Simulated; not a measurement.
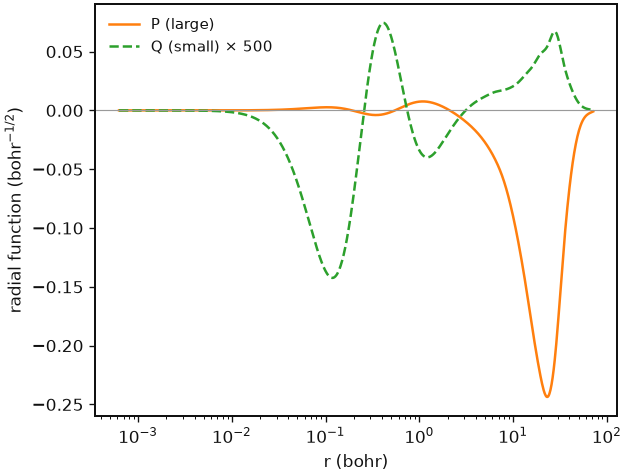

Atomic mercury (Hg) in the configuration [Xe] 4f14 5d9.75 6s2 6d0.25 (open shells shared over both j by 2j + 1). Level of theory: Dirac Kohn-Sham, PBEsol, spin-unpolarised, spherical densities, finite nucleus. Computed with the in-house radial solver.

The plot shows the large and small radial components of one occupied spinor.

Which spinor (n, l, j) is it?

It is 6d5/2. The spinor has κ = −3: the large component has l = 2 and 3 radial nodes (r = 0.191, 0.550 and 2.11 bohr), the small one has l = 3. The small component carries 3.0×10⁻⁵ % of the norm; ⟨r⟩ = 23.6 bohr and the eigenvalue is −0.269 eV. The nodes of P give n − l − 1 and its extent picks the shell; Q has as many nodes as P for κ < 0 and one more for κ > 0.

Time and hardware: the run behind this took 0.47 s (wall time) on one thread of Arm Neoverse V2. The host was shared, so the time is rough.
